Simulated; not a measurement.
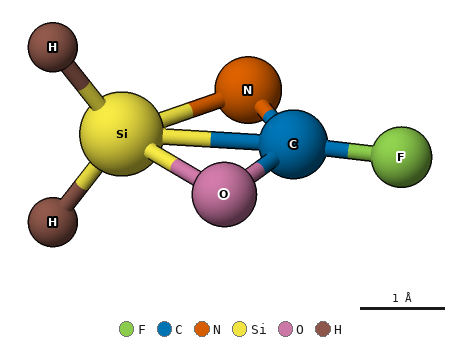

Starting structure of CH$_{2}$FNOSi. Style: ball-and-stick. Shown at a tilt.

The start comes from PBE-D4/def2-SVP.

The calculation used RKS PBE0-D4/def2-TZVP.

The input:
```yaml
crystal:
  periodic: [false, false, false]
  atoms:
    - {symbol: F, position_ang: [0.405475, -1.906662, 1.464263]}
    - {symbol: C, position_ang: [0.139089, -0.935609, 0.614685]}
    - {symbol: N, position_ang: [-0.585853, -1.020484, -0.452495]}
    - {symbol: Si, position_ang: [-0.160035, 0.704167, -0.589683]}
    - {symbol: O, position_ang: [0.699544, 0.266757, 0.921153]}
    - {symbol: H, position_ang: [-1.230510, 1.714403, -0.338295]}
    - {symbol: H, position_ang: [0.793389, 1.109327, -1.665127]}
basis:
  gaussian: {orbitals: def2-TZVP}
hamiltonian: {xc: pbe0, dispersion: d4}
relax: {f_tol: 0.005, max_steps: 150}
```

What does the optimiser find from here?

Answer. The largest moves after the best rigid fit, 0.031 Å, are those of F1, H6 and H7. By element the largest moves are H 0.031 Å, F 0.031 Å, O 0.030 Å, Si 0.024 Å, N 0.019 Å, C 0.015 Å. Some distances before and after: Si4–O5 1.792 → 1.739 Å, C2–Si4 2.056 → 2.022 Å, N3–Si4 1.782 → 1.755 Å, C2–N3 1.293 → 1.274 Å. The energy falls by 6.19 kJ/mol in 5 geometry steps. Largest force component: 0.95 eV/Å at the start, 0.0026 eV/Å at the end.

The structure at the end:

```xyz
7

F     0.4031   -1.8801    1.4483
C     0.1340   -0.9279    0.6034
N    -0.5788   -1.0031   -0.4497
Si   -0.1505    0.6941   -0.5704
O     0.6835    0.2692    0.8956
H    -1.2141    1.6886   -0.3315
H     0.7840    1.0912   -1.6413
```

A run of the PBE0-D4/def2-TZVP relaxation behind this (7 atoms in its input) took 22 s of wall time on 2 threads of Arm Neoverse V2. Launch command: `dft run in.yaml --threads 2 --pin off --events-out ev --progress --plain --max-ram 4352MiB`. The host was shared with other jobs. The program was a development build.
